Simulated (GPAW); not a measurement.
# Eigenchannels: K chain with one Ag atom in line

The transmission of a K chain with one Ag atom in line is taken apart here into eigenchannels, independent ways through the junction (PBE in GPAW, DZP basis). They are numbered by size at each energy, so that one number can stand for different waves at different energies. The atoms stand where they were built, without relaxation. Both spins are treated alike.

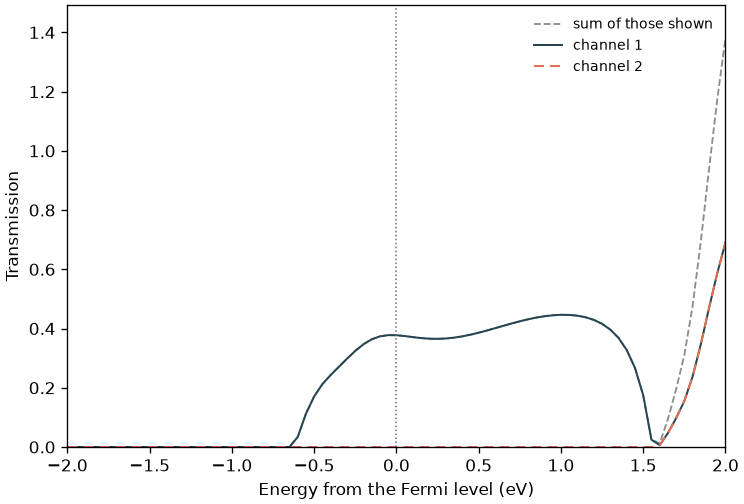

At the Fermi level channel 1, channel 2 and channel 3 pass 0.38, 0.00 and 0.00 of an electron wave for each spin; at low temperature practically all the current takes one of them. In this window channel 2 passes more than a tenth only from 1.75 eV on. The leads are straight, evenly spaced chains, which a free chain of such atoms needn't be.

Values given without a source come from calculations.

The run (GPAW, transmission, PBE, LCAO, K10Ag, 11 atoms, k-mesh 1×1×2, basis dzp, transverse mesh 1×1) took 76 s on 1 thread of Arm Neoverse V2, shared host.
